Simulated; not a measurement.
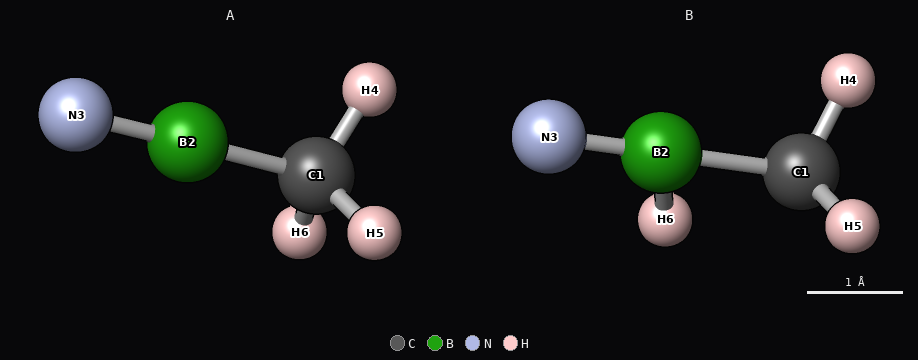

Two geometries of CH3BN (multiplicity 2), drawn at one scale. One is the start of a relaxation, the other its converged end. A ball-and-stick model, seen face on.

The calculation used UKS PBE0-D4/def2-SVP. Set-up: collinear spin; force threshold 0.02 eV/Å; at most 50 steps.

Which of the two is the end point?

Structure A is the relaxed one. The run was meant to prepare an end point of a later path (hydrogen shift) calculation, from a guessed geometry; whether the relaxed structure still is that end point isn't judged here. The largest move after the best rigid fit is that of H6, 1.06 Å. Largest moves by element: H 1.06 Å, N 0.45 Å, C 0.28 Å, B 0.27 Å. Near-neighbour distances that change, for instance: B2–H6 1.170 → 2.145 Å, C1–H6 1.599 → 1.103 Å, B2–N3 1.241 → 1.313 Å, C1–B2 1.555 → 1.528 Å. New bonds form: C1–H6 (1.60 → 1.10 Å). Bonds break: B2–H6 (1.17 → 2.15 Å). After 11 geometry steps the energy has fallen by 75.0 kcal/mol. Largest force component: 4.4 eV/Å at the start, 0.018 eV/Å at the end.

The PBE0-D4/def2-SVP relaxation behind this (6 atoms in its input) took 61 s (wall time) on one thread of Intel Xeon at 2.7 GHz, with a peak memory of 0.15 GiB. The host was shared, so the time is rough. The program was a development build.
